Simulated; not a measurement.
# Band edges and screening of 1T-NiX₂ layers

How do lattice constant, gap, band edges against the vacuum and out-of-plane screening change with the anion?

**Method.** Plane waves with PAW datasets (the program's set soft_2), PBE with D3(BJ) or D4 dispersion as listed, spin-polarised where a moment is listed. Cell and atoms are relaxed, then single points with 18 Å of vacuum and a dipole correction give the bands along the symmetry path and the vacuum levels; the slope of the dipole p over the fields up to 0.1 V/Å along the normal (atoms held, so electronic screening alone; stronger fields, where run, are left out of the fit) is quoted as p/(ε₀AE), the thickness of a perfect conductor with the same dipole.

The runs side by side:

```tsv
layer	upper / lower face	dispersion	moment (μB a cell)	a (Å)	gap (eV)	ionisation energy (eV)	affinity (eV)	work function (eV)	vacuum step (eV)	outer atoms apart (Å)	equivalent conductor (Å)
1T-NiO2	O / O	D3	-	2.81	1.32	8.11	6.79	-	0.00	1.89	3.06
1T-NiF2	F / F	D3	2.0	3.08	1.54	7.18	5.64	-	0.00	1.97	2.46
1T-NiS2	S / S	D3	-	3.32	0.53	5.73	5.21	-	0.00	2.36	4.50
1T-NiSSe	S / Se	D3	-	3.40	0.25	5.66	5.41	-	+0.75	2.44	4.73
1T-NiCl2	Cl / Cl	D3	2.0	3.45	1.17	6.55	5.38	-	0.00	2.63	4.09
1T-NiSe2	Se / Se	D3	-	3.49	0.09	4.89	4.80	-	0.00	2.52	4.96
1T-NiI2	I / I	D3	2.0	3.91	0.29	5.11	4.82	-	0.00	3.03	5.37
```

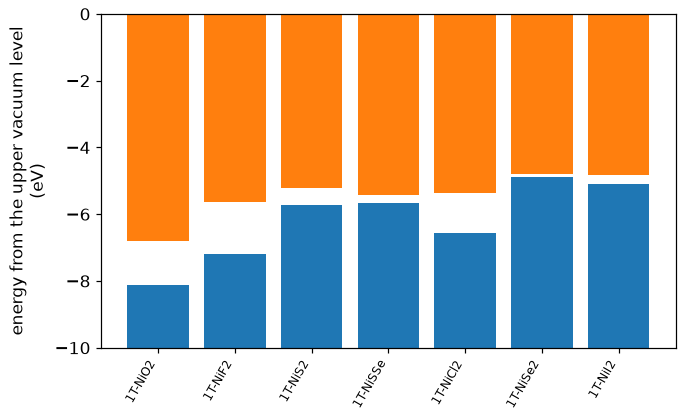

Valence bands (blue) and conduction bands (orange) against the vacuum level above the layer.

**Reading.** The rows are sorted by lattice constant, from 2.81 Å (1T-NiO2) to 3.91 Å (1T-NiI2). All of the 7 layers have a gap over 0.05 eV, from 0.09 eV (1T-NiSe2) to 1.54 eV (1T-NiF2). The equivalent conductor thickness less the distance between the outer atoms runs from +0.5 to +2.4 Å. Among these the gap falls loosely with the lattice constant (correlation −0.70). Ionisation energies on the upper face run from 4.89 eV (1T-NiSe2) to 8.11 eV (1T-NiO2). 1T-NiSSe carries a dipole and a step between the vacuum levels, 0.75 eV. 1T-NiF2, 1T-NiCl2 and 1T-NiI2 keep a moment.

What the numbers leave out: PBE gaps usually lie under quasiparticle gaps, and spin-orbit coupling and excitons are left out. The layers are built from prototypes, and no phonons were run to test their stability; OH-capped layers and open-shell layers run without spin are not listed. In the rows with elements from Sb on, spin-orbit coupling can change gaps by tenths of an eV. Edges and work functions are for the upper face; the vacuum step is the upper vacuum level less the lower. Spin-polarised layers come from one ferromagnetic start in the smallest cell, without a Hubbard term, so a missing gap can be the functional's fault. The table is a selection: not every member that was run is listed.

Wall times in the study that this comes from, which may hold more runs than are used here (3 atoms, cutoff 420 eV), on shared hosts:

| run | level | formula | k-mesh | hardware | runs | wall time |
| --- | --- | --- | --- | --- | --- | --- |
| cell relaxation | PBE-D3(BJ) | NiO2 | 12×12×1 | 2 threads of Arm Neoverse V1 | 1 | 29 s |
| SCF, bands and DOS | PBE-D3(BJ) | NiO2 | 18×18×1 | 2 threads of Arm Neoverse V1 | 1 | 12 s |
| SCF and bands | PBE-D3(BJ) | NiO2 | 18×18×1 | 2 threads of Arm Neoverse V1 | 2 | 13 s each |
| cell relaxation | PBE-D3(BJ), spin-polarised | NiF2 | 18×18×1 | 2 threads of Intel Xeon at 2.70GHz | 1 | 6 min |
| SCF, bands and DOS | PBE-D3(BJ), spin-polarised | NiF2 | 24×24×1 | 2 threads of Intel Xeon at 2.70GHz | 1 | 35 s |
| SCF and bands | PBE-D3(BJ), spin-polarised | NiF2 | 24×24×1 | 2 threads of Intel Xeon at 2.70GHz | 2 | 40 to 42 s each |
| cell relaxation | PBE-D3(BJ) | NiS2 | 12×12×1 | 2 threads of Arm Neoverse N1 | 1 | 79 s |
| SCF, bands and DOS | PBE-D3(BJ) | NiS2 | 18×18×1 | 2 threads of Arm Neoverse N1 | 2 | 55 to 59 s each |
| SCF and bands | PBE-D3(BJ) | NiS2 | 18×18×1 | 2 threads of Arm Neoverse N1 | 4 | 36 to 38 s each |
| relaxation of atoms | PBE-D3(BJ) | NiS2 | 12×12×1 | 2 threads of Arm Neoverse N1 | 2 | 22 to 25 s each |
| cell relaxation | PBE-D3(BJ) | NiSeS | 12×12×1 | 2 threads of Arm Neoverse V2 | 1 | 43 s |
| SCF, bands and DOS | PBE-D3(BJ) | NiSeS | 18×18×1 | 2 threads of Arm Neoverse V2 | 2 | 29 to 31 s each |
| SCF and bands | PBE-D3(BJ) | NiSeS | 18×18×1 | 2 threads of Arm Neoverse V2 | 4 | 19 s each |
| relaxation of atoms | PBE-D3(BJ) | NiSeS | 12×12×1 | 2 threads of Arm Neoverse V2 | 2 | 10 to 14 s each |
| cell relaxation | PBE-D3(BJ), spin-polarised | NiCl2 | 12×12×1 | 2 threads of Arm Neoverse V1 | 1 | 73 s |
| SCF, bands and DOS | PBE-D3(BJ), spin-polarised | NiCl2 | 18×18×1 | 2 threads of Arm Neoverse V1 | 1 | 40 s |
| SCF and bands | PBE-D3(BJ), spin-polarised | NiCl2 | 18×18×1 | 2 threads of Arm Neoverse V1 | 2 | 40 to 42 s each |
| cell relaxation | PBE-D3(BJ) | NiSe2 | 12×12×1 | 2 threads of Intel Xeon Platinum 8375C at 2.90GHz (Ice Lake) | 1 | 26 s |
| SCF, bands and DOS | PBE-D3(BJ) | NiSe2 | 18×18×1 | 2 threads of Intel Xeon Platinum 8375C at 2.90GHz (Ice Lake) | 1 | 14 s |
| SCF and bands | PBE-D3(BJ) | NiSe2 | 18×18×1 | 2 threads of Intel Xeon Platinum 8375C at 2.90GHz (Ice Lake) | 2 | 14 s each |
| cell relaxation | PBE-D3(BJ), spin-polarised | NiI2 | 12×12×1 | 2 threads of Intel Xeon Platinum 8259CL at 2.50GHz (Skylake/Cascade Lake) | 1 | 2.8 min |
| SCF, bands and DOS | PBE-D3(BJ), spin-polarised | NiI2 | 12×12×1 | 2 threads of Intel Xeon Platinum 8259CL at 2.50GHz (Skylake/Cascade Lake) | 1 | 43 s |
| SCF and bands | PBE-D3(BJ), spin-polarised | NiI2 | 12×12×1 | 2 threads of Intel Xeon Platinum 8259CL at 2.50GHz (Skylake/Cascade Lake) | 2 | 42 s each |

[Logs are printed without paths, hosts, clocks, repeated set-up lines and the standing remarks that a program may print on its own settings, such as how far it seeks lower states.]
